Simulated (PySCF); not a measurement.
C3H11NSi (SMILES [H][Si](C)(C)NC)

```yaml
atoms:
  - { symbol: Si, position_ang: [0.4009, 0.3009, 0.3524] }
  - { symbol: H, position_ang: [0.4333, 0.3789, 1.8511] }
  - { symbol: C, position_ang: [2.1358, 0.3464, -0.3605] }
  - { symbol: H, position_ang: [2.6580, 1.2698, -0.0653] }
  - { symbol: H, position_ang: [2.1085, 0.3198, -1.4621] }
  - { symbol: H, position_ang: [2.7301, -0.5113, -0.0108] }
  - { symbol: C, position_ang: [-0.5809, 1.7874, -0.2600] }
  - { symbol: H, position_ang: [-0.1278, 2.7306, 0.0867] }
  - { symbol: H, position_ang: [-1.6174, 1.7598, 0.1124] }
  - { symbol: H, position_ang: [-0.6192, 1.8117, -1.3611] }
  - { symbol: N, position_ang: [-0.2900, -1.2366, -0.0650] }
  - { symbol: C, position_ang: [-1.5537, -1.7251, 0.4243] }
  - { symbol: H, position_ang: [0.0136, -1.6698, -0.9296] }
  - { symbol: H, position_ang: [-1.5618, -2.8261, 0.5041] }
  - { symbol: H, position_ang: [-1.7348, -1.3376, 1.4405] }
  - { symbol: H, position_ang: [-2.4289, -1.4329, -0.1906] }
```

Geometry: PBE0-D3(BJ)/def2-SVP.

The calculation used B3LYP/def2-SVPD, SCF density, gas phase (PySCF).

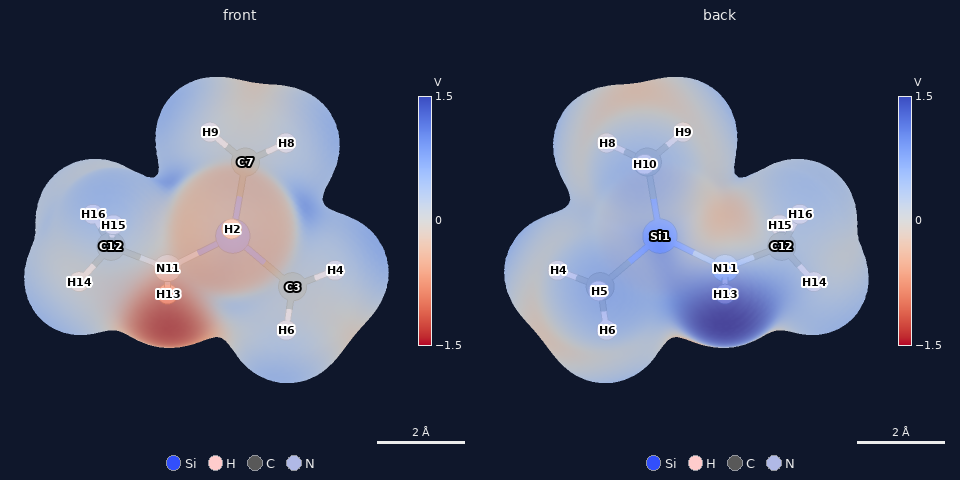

Figure 1. The electrostatic potential painted on the density surface at 0.002 e/bohr³, seen from the front and from behind; red is negative and blue positive.

Which sites attract a positive test charge, and which a negative one?

Answer. A positive charge is drawn to the negative regions and a negative charge to the positive ones. The most negative region (about −1.1 V) lies over N11, the most positive (about +1.4 V) over H13. N11 is a likely acceptor of a hydrogen bond.

How polar is the molecule by this calculation?

Answer. Its dipole moment is 0.99 D.

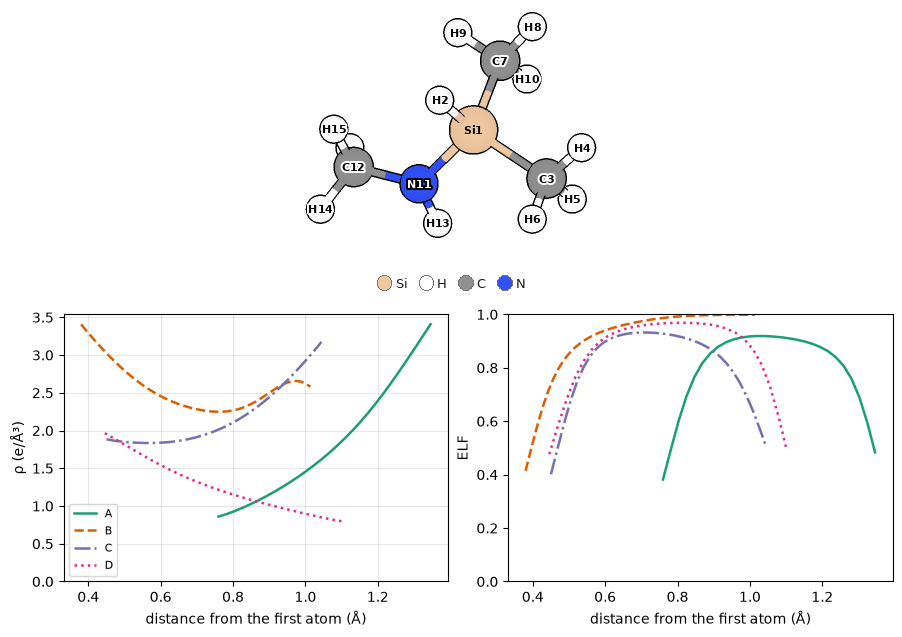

Figure 2. Total electron density and ELF along straight lines between neighbouring atoms. The curves leave out the atomic cores. The structure is drawn too.

Which curve belongs to which contact (C–N, C–Si, N–H and Si–N)? The first atom named is at distance zero.

Answer. Curve A: Si–N (1.74 Å): ρ is about 1.1 e/Å³ halfway; the ELF peaks at about 0.90 between the atoms (a shared but strongly polarised pair). Curve B: N–H (1.01 Å): the density is about 2.8 e/Å³ at the midpoint; the ELF climbs to about 1 towards the hydrogen, as it does in any bond to H: a covalent bond by its length. Curve C: C–N (1.44 Å): ρ is about 1.9 e/Å³ halfway; the ELF peaks at about 0.95 between the atoms: localised, covalent bonding. Curve D: C–Si (1.88 Å): ρ is about 0.97 e/Å³ halfway; the ELF peaks at about 0.95 between the atoms, as expected for a covalent bond.

Run time: the TDDFT B3LYP/def2-SVPD run behind this (16 atoms in its input) took 46 s (wall time) on one thread of Arm Neoverse V1, with a peak memory of 0.92 GiB. The host was shared with other jobs.
